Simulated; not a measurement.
# Y₂C: zone-centre modes as displacements

A single layer of Y₂C with a hexagonal cell, 2.7 Å from its lowest to its highest nuclei; a = 3.463 Å in the plane. Drawn are two of the zone-centre modes. The arrows give direction and relative size of each atom's displacement. Modes computed with LDA by linear response (a plane-wave cutoff of 420 eV and 12 × 12 × 1 k-points).

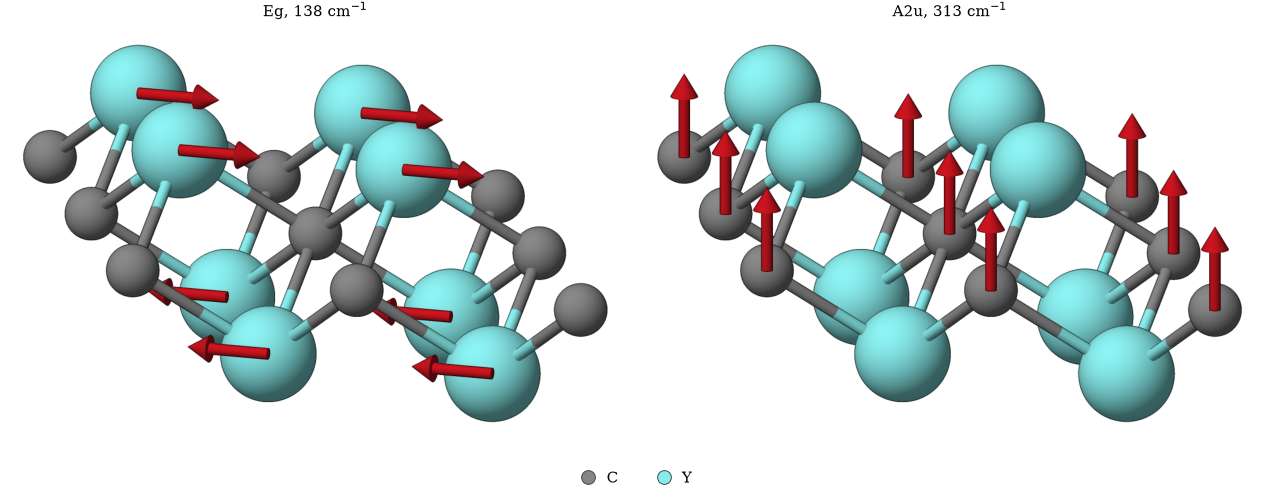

- The Eg mode at 138 cm⁻¹ is twofold, so the motion can also point elsewhere; in it the C atom stays at rest and the Y atoms move.
- The A2u mode at 313 cm⁻¹: C has 94 % of the kinetic energy.

Cost of the run (DFPT phonons, LDA, Y2C, 3 atoms, k-mesh 12×12×1, cutoff 420 eV): 85 s of wall time on 2 threads of Arm Neoverse V1, shared host.
